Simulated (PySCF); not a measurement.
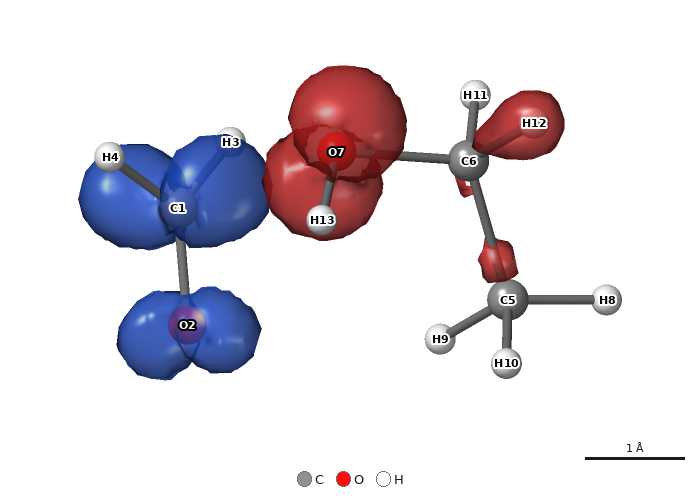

*C$_{3}$H$_{8}$O$_{2}$, SMILES `C=O.CCO`. Unrelaxed difference density of S₂ less the ground state (TDA singlet states), ±0.08 e/Å³; blue: gain, red: loss.*

Method: CAM-B3LYP/def2-SVP; geometry: GFN2-xTB; program: PySCF. The pair's geometry is semi-empirical, so its contact may be too short or too long. Without diffuse functions Rydberg states are missing, so the states' numbers hold for this basis only.

Geometry (Å), atoms numbered from 1:

```
C1      -1.7866    0.2631   -0.3296
O2      -1.8368   -0.8063    0.2096
H3      -1.4423    0.3902   -1.3677
H4      -2.1616    1.1854    0.1390
C5       1.5324   -1.0332    0.0208
C6       1.4310    0.4557   -0.2802
O7       0.3254    1.0714    0.3549
H8       2.3385   -1.4742   -0.5588
H9       0.5996   -1.5317   -0.2294
H10      1.7363   -1.1944    1.0783
H11      1.2835    0.6238   -1.3495
H12      2.3561    0.9665    0.0246
H13      0.3203    0.7994    1.2812
```

**How does the charge move on excitation?**

0.83 e is displaced in all, of which about 0.7 e passes between atoms: O7 (0.55 e) and C6 (0.07 e) lose electrons and C1 (0.40 e) and O2 (0.23 e) gain them. The state: 7.60 eV (163 nm), f = 0.068, charge transfer; the leading pair carries 97 %; hole on O7 (61 %), C6 (10 %) and H12 (7 %), electron on C1 (42 %), O2 (29 %) and H3 and H4 (6 % each); their centroids lie 2.1 Å apart.

Cost of the run: 4.2 min on 1 thread of Arm Neoverse V2, with other jobs on the host, peak memory 0.65 GiB.
